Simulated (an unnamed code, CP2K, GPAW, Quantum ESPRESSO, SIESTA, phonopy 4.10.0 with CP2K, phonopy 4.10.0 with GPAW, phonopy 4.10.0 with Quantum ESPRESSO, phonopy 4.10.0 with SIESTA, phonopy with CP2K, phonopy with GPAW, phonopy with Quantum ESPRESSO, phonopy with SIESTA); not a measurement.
# NaHgBr3 (Pm-3m): frozen phonons in the unit cell

Wanted: relaxed cell and Γ modes of NaHgBr3 (Pm-3m), from more than one program.

Calculated with Quantum ESPRESSO 7.5; DFT PBE, scalar-relativistic, plane waves, JTH PAW pseudopotentials (first level).

The structure was built from a prototype and need not be the compound's stable phase.

**1. The starting structure**

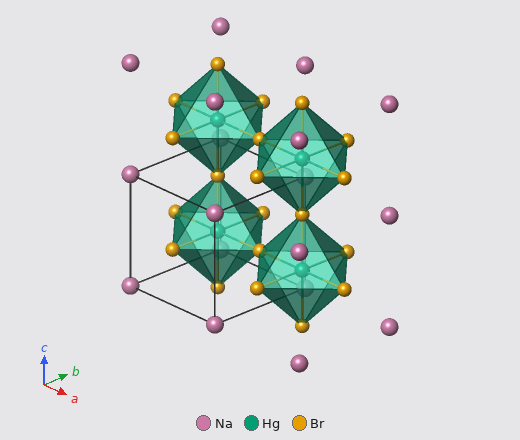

The starting structure, seen from a free direction (sodium pink, mercury teal, bromine orange). 2×1×2 cells are drawn. Some periodic images of atoms are drawn too.

Coordinates:

```cif
data_structure
_symmetry_space_group_name_H-M 'Pm-3m'
_symmetry_Int_Tables_number 221
_cell_length_a 5.8408
_cell_length_b 5.8408
_cell_length_c 5.8408
_cell_angle_alpha 90.000
_cell_angle_beta 90.000
_cell_angle_gamma 90.000
_cell_volume 199.26
loop_
_atom_site_label
_atom_site_type_symbol
_atom_site_symmetry_multiplicity
_atom_site_Wyckoff_symbol
_atom_site_fract_x
_atom_site_fract_y
_atom_site_fract_z
_atom_site_occupancy
Na1 Na 1 a 0.00000 0.00000 0.00000 1
Hg1 Hg 1 b 0.50000 0.50000 0.50000 1
Br1 Br 3 c 0.50000 0.50000 0.00000 1
```

**2. A probe with smearing**

A cheap run with smearing and empty bands tells whether the crystal has a gap, which sets the smearing width and the k meshes later on.

This step: DFT PBE, scalar-relativistic, plane waves, PAW; PAW set soft_1 (unnamed code).

Input file input.yaml:

```yaml
crystal:
  lattice:
    - [5.8408, 0.0, 0.0]
    - [0.0, 5.8408, 0.0]
    - [0.0, 0.0, 5.8408]
  atoms:
    - { symbol: Na, position: [0.0, 0.0, 0.0] }
    - { symbol: Hg, position: [0.5, 0.5, 0.5] }
    - { symbol: Br, position: [0.5, 0.5, 0.0] }
    - { symbol: Br, position: [0.5, 0.0, 0.5] }
    - { symbol: Br, position: [0.0, 0.5, 0.5] }
kpoints:
  mp_grid: { grid: [4, 4, 4] }
hamiltonian:
  xc: pbe
  pseudopotentials: { kind: paw, paw: { folder: soft_1 } }
scf:
  occupations: { method: gaussian, width: 0.1 }
output:
  forces: true
  stress: true
  eigenvalues: true
```

The run is started by

```sh
> dft run input.yaml --threads 4 --pin off --max-ram 9216MiB --backend cpu --events-out ev --progress --plain --runs-dir out
```

The runs that follow: the level's own cell, Quantum ESPRESSO PBE; forces on displaced atoms, Quantum ESPRESSO PBE (own cell); force constants by phonopy, Quantum ESPRESSO PBE (own cell); forces on displaced atoms, GPAW PBE; force constants by phonopy, GPAW PBE; the two compared: Quantum ESPRESSO PBE JTH PAW 50 (own cell) and GPAW PBE 650; forces on displaced atoms, SIESTA PBE DZP; force constants by phonopy, SIESTA PBE DZP; side by side: Quantum ESPRESSO PBE JTH PAW 50 (own cell) and SIESTA PBE DZP; forces on displaced atoms, CP2K GFN1-xTB; force constants by phonopy, CP2K GFN1-xTB; side by side: Quantum ESPRESSO PBE JTH PAW 50 (own cell) and CP2K GFN1-xTB; the ladder. Settings of the main run: X PBE, P JTH PAW, cutoff 50 Ry, smearing width 0.00735 Ry, 6×6×6 k-mesh, own relaxed cell on, 1×1×1 supercell, displacement 0.03 Å, n displaced cells 3.

**Question.** What will these runs give for the highest and lowest optical mode, Quantum ESPRESSO PBE JTH PAW 50 (own cell); and highest optical zone-centre mode (first level)?

With Quantum ESPRESSO PBE the optical modes of NaHgBr3 at the zone centre run from 91i to 146 cm⁻¹, so the structure is a saddle point at this level. In the first level's cell, GPAW PBE 650 misses Quantum ESPRESSO PBE JTH PAW 50 by 2.8 %, and CP2K GFN1-xTB, the farthest, misses it by 20 % of its highest frequency (root mean square). Of the further levels GPAW PBE 650 and SIESTA PBE DZP stand closest, 7.5 % apart by the same measure.

```
highest and lowest optical mode, Quantum ESPRESSO PBE JTH PAW 50 (own cell) : 146 and -91 cm⁻¹
highest and lowest optical mode, GPAW PBE 650                               : 148 and -84 cm⁻¹
highest and lowest optical mode, SIESTA PBE DZP                             : 160 and -86 cm⁻¹
highest and lowest optical mode, CP2K GFN1-xTB                              : 109 and -82 cm⁻¹
highest optical zone-centre mode (no LO-TO term) (first level)              : 146.4 cm⁻¹
```

Imaginary modes count as negative numbers here; near zero a small change of the force constants moves a frequency far, so these shares overstate differences in soft modes and another measure could rank the levels otherwise. Every level has imaginary modes at the zone centre, so this structure is a saddle point. Fitted and semiempirical models are trusted only near the systems that they were fitted to. These are harmonic frequencies at zero temperature: anharmonic shifts and linewidths and thermal expansion are left out. Spin-orbit coupling is left out, which can matter for the heavy elements here. The functional closes or nearly closes the gap here, so the crystal was run with smearing as for a metal, whatever it is in nature. The structure is a hypothetical one, built on a prototype. The electrons are smeared by 0.0999611 and 0.1 eV in the forces, which acts like an electron temperature; in a metal or semimetal, modes can move by several per cent with it and with the k mesh.

Measured cost of this study's runs, whether or not they are used above (NaHgBr3, 5 atoms), on shared hosts:

| program | run | level | k-mesh | cutoff | basis | supercell | hardware | wall time |
| --- | --- | --- | --- | --- | --- | --- | --- | --- |
| unnamed code | SCF | PBE | 4×4×4 | 420 eV | – | – | 4 threads of Arm Neoverse V1 | 1.2 s |

[Host names and launcher messages were left out of these logs when they were recorded.]

[Logs are printed without paths, hosts, clocks, repeated set-up lines and the standing remarks that a program may print on its own settings, such as how far it seeks lower states.]

[Hosts, paths, dates, database ids (printed as entryN), source tags and the programs' standing remarks are cut or masked in the printed files.]
